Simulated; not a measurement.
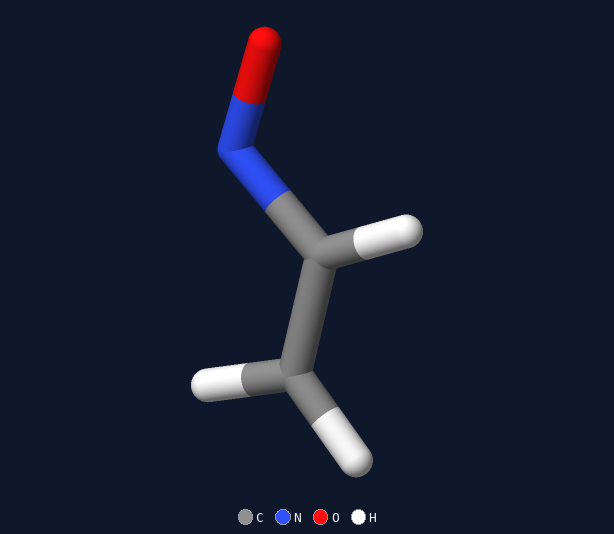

The structure as it stands in the input.

Input:

```yaml
crystal:
  periodic: [false, false, false]
  atoms:
    - {symbol: C, position_ang: [0.081785, 0.997129, -0.386725]}
    - {symbol: C, position_ang: [-0.095350, -0.104052, 0.334886]}
    - {symbol: N, position_ang: [0.136740, -1.343938, -0.316911]}
    - {symbol: O, position_ang: [-0.039741, -2.304672, 0.387041]}
    - {symbol: H, position_ang: [-0.071844, 1.985744, 0.026468]}
    - {symbol: H, position_ang: [0.390032, 0.909003, -1.422694]}
    - {symbol: H, position_ang: [-0.401633, -0.139212, 1.377934]}
basis:
  gaussian: {orbitals: def2-SVP}
hamiltonian: {xc: {name: PBE}, dispersion: d3bjatm}
md: {timestep: 0.5 fs, n_steps: 30, ensemble: nvt_nose_hoover, temperature: 700, initial_velocities: maxwell_boltzmann, seed: 215}
```

Command:

```sh
dft run in.yaml --threads 4 --pin off --events-out ev --progress --plain --max-ram 10444MiB
```

Output (its end):

```
mean field -5645.89683214 eV, -207.4828816549 hartree, gradient 1.4e-5 eV, S^2 0.000000; 2 other end points of the search recorded, 0 dependent functions left out
the calculation of the forces begins
reference -5645.89685451 eV, -207.4828824768 hartree; 15, 15 occupied and 56, 56 virtual orbitals, 805 factors
md step    30: t =    15.00 fs  T =   533.9 K  F+E_penalty+E_count = -5646.00218007 eV  E_kin = 0.345046 eV  conserved = -5645.65896781 eV  (72 SCF iters)
Total energy: -5646.00220243 eV, -207.4867539416 hartree
Atom 0 at     0.061032     1.024209    -0.414626 Å, force     0.157158    -0.639978    -0.041421 eV/Å
Atom 1 at    -0.075481    -0.067159     0.400241 Å, force    -0.529630     0.057644     0.467120 eV/Å
Atom 2 at     0.165101    -1.349389    -0.295463 Å, force     0.038489     1.044467    -0.246929 eV/Å
Atom 3 at    -0.059638    -2.346879     0.350284 Å, force    -0.120653    -0.245894     0.500137 eV/Å
Atom 4 at    -0.059091     2.113367    -0.217869 Å, force    -0.127276    -0.568497     0.399287 eV/Å
Atom 5 at     0.349252     0.767411    -1.461109 Å, force    -0.005398     0.062595     0.305795 eV/Å
Atom 6 at    -0.441365    -0.141877     1.499763 Å, force     0.587311     0.289663    -1.383989 eV/Å
Dipole moment:    -0.045039     0.598509     0.052071 e Å
```

The calculation finished and met its thresholds.

The run behind this (7 atoms in its input) took 12 s of wall time on 4 threads of Intel Xeon Platinum 8375C. The host was shared with other jobs. The program was a development build.
